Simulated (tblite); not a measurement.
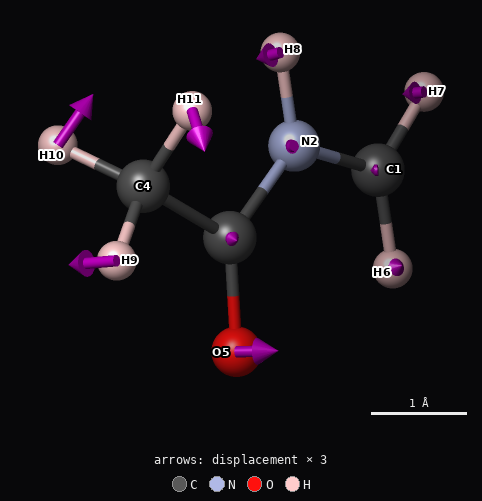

A relaxation of C3H6NO (multiplicity 2). The starting structure is drawn; purple arrows show the displacements, magnified 3 times. The two geometries are superimposed by the best rigid fit.

Style: ball-and-stick. Shown from a free direction.

All numbers below come from GFN2-xTB geometry optimisation, gas phase (tblite). 

Atoms of which element are displaced furthest, and by how much?

Hydrogen: up to 0.22 Å, against 0.16 Å for oxygen.

Describe the change and its energy.

An H atom moves most after the best rigid fit: 0.22 Å. Largest moves by element: H 0.22 Å, O 0.16 Å, C 0.04 Å, N 0.04 Å. Some distances before and after: C–N 1.379 → 1.355 Å, C–H 1.084 → 1.070 Å, C–N 1.364 → 1.377 Å, H–N 1.023 → 1.011 Å. Among the angles between lasting bonds that change: C–C–O 121.0° → 124.9°, N–C–O 125.3° → 122.1°. The energy falls by 5.51 kJ/mol in 60 geometry steps. Cost: 0.2 s on 1 thread of Arm Neoverse V1 (shared host).
